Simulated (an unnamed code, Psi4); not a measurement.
# Redistribution: C4H7F + C3H5F3 → C3H4F2 + C4H8F2

Gas-phase species: C4H7F `C/C=C(/C)F`, singlet; C3H5F3 `FCC(F)CF`, singlet; C3H4F2 `C/C(F)=C/F`, singlet; C4H8F2 `CCC(F)CF`, singlet. The partners trade CH3 for F; both sit on C, so the bond types are kept.

Shapes, held fixed at every level: PBE0-D4/def2-TZVP. Flexible molecules stand in one conformer, not always the lowest. Programs: the unnamed code. Electronic energies: no zero-point or thermal term.

| level | kind | ΔE (kJ/mol) | less CCSD(T)/CBS estimate |
| --- | --- | --- | --- |
| HF/def2-TZVPP | Hartree–Fock | +20.4 | +6.0 |
| PBE-D4/def2-TZVPP | GGA | +11.8 | -2.6 |
| B3LYP-D4/def2-TZVPP | global hybrid | +15.5 | +1.1 |
| PBE0-D4/def2-TZVPP | global hybrid | +13.4 | -1.0 |
| wB97X-V/def2-TZVPP | range-separated hybrid | +14.9 | +0.5 |
| B2PLYP/def2-TZVPP | double hybrid | +16.3 | +1.9 |
| CCSD(T)/def2-TZVPP | coupled cluster or CI | +14.9 | +0.5 |
| CCSD(T)/CBS estimate | coupled cluster or CI | +14.4 | 0.0 |

The highest level, CCSD(T)/CBS estimate, gives ΔE = +14.4 kJ/mol; the levels span +11.8 to +20.4. The column of differences is taken from that level and isn't an error. No measured value is set beside it here. The CBS estimate extrapolates MP2 from def2-TZVPP and def2-QZVPP and adds CCSD(T) − MP2 in the triple-zeta set, cores frozen.

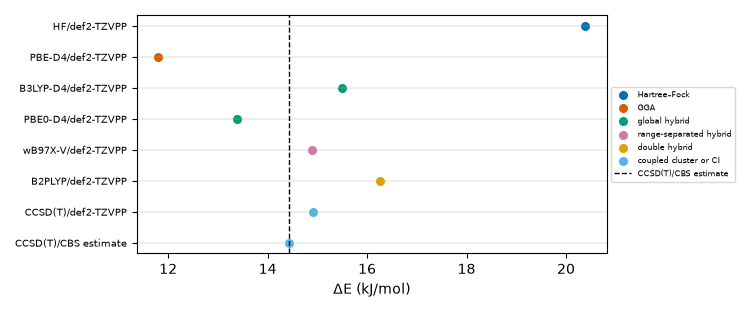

The values of the table, level by level.

The unnamed code was a development build.
